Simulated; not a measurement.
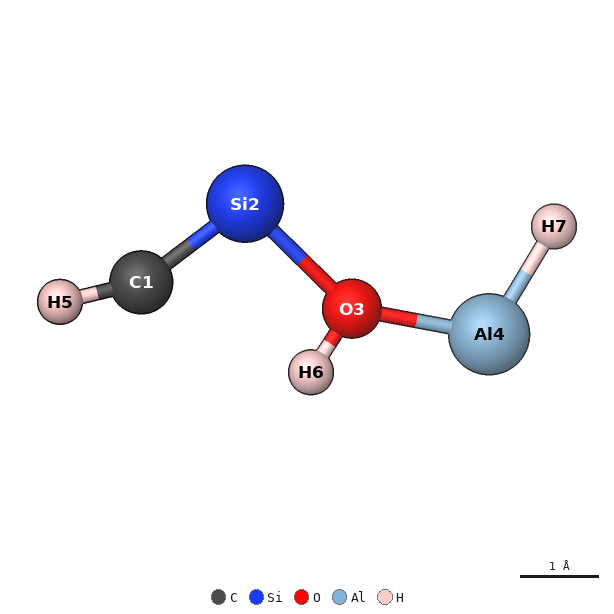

The view is orthographic, and the bar gives the scale. Computed geometry: PBE-D4/def2-SVP optimisation. No frequency run is at hand to confirm it as a minimum.

Reconstruct the coordinates (Å) as seen: x to the right, y up, z towards the viewer, origin at the mean of the atomic positions.

```xyz
7
CH3AlOSi
C   -2.16   0.10   0.41
Si  -0.81   1.12   0.24
O    0.58  -0.24  -0.13
Al   2.36  -0.58  -0.49
H   -3.21  -0.15   0.59
H    0.05  -1.07  -0.09
H    3.20   0.82  -0.54
```

The run behind this (7 atoms in its input) needed 43 s on 2 threads of Arm Neoverse V2. The host was shared with other jobs. The program was a development build.
